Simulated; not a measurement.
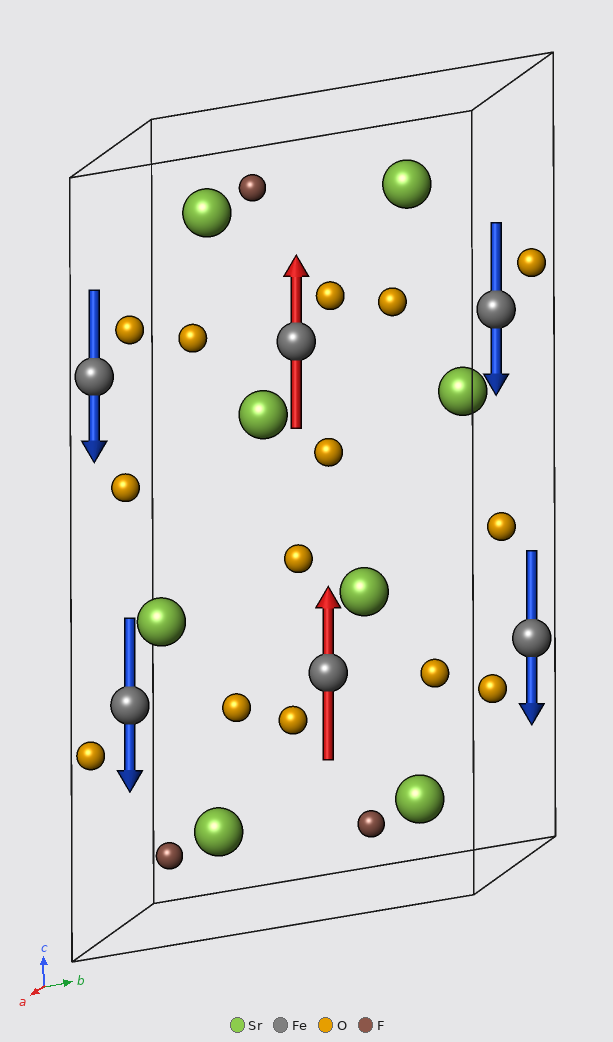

Spheres-only model, viewed slightly off an axis. The frame is the cell (the run's own, in a reduced setting); atoms at its boundary are shown with their periodic copies. Arrows are the site magnetic moments above 0.25 μB (those induced on non-metal atoms are left out); longer means larger, and red and blue are up and down (without spin-orbit coupling the axis itself is arbitrary).

This is the lowest state found for Sr₈Fe₄O₁₂F₃. All computed values are from DFT, PAW plane waves, r2SCAN. Settings: 500 eV cutoff, k-points about 0.33 Å⁻¹ apart, Fermi-Dirac smearing of 0.1 eV, collinear spins.

Q: Characterise the magnetic order.

A: Antiferromagnetic (within this cell). Site moments: 2 Fe +3.6 μB and 2 Fe −3.6 μB. The net spin moment of the whole cell is 1.0 μB, including what lies between the atoms and on sites without an arrow.

Provenance: a known structure type with a point defect put in, with the atoms shaken; not relaxed. It was run through an electronic-structure code as a DFT input.

At this level of theory the cell isn't at rest (compressed, at 5 GPa), so its distances can differ from those at equilibrium, the more so the softer the solid, and its magnetic state may change on relaxation.

The run behind this (27 atoms in its input) took 5.2 min of wall time on 4 threads (processor not recorded). The program was a development build.
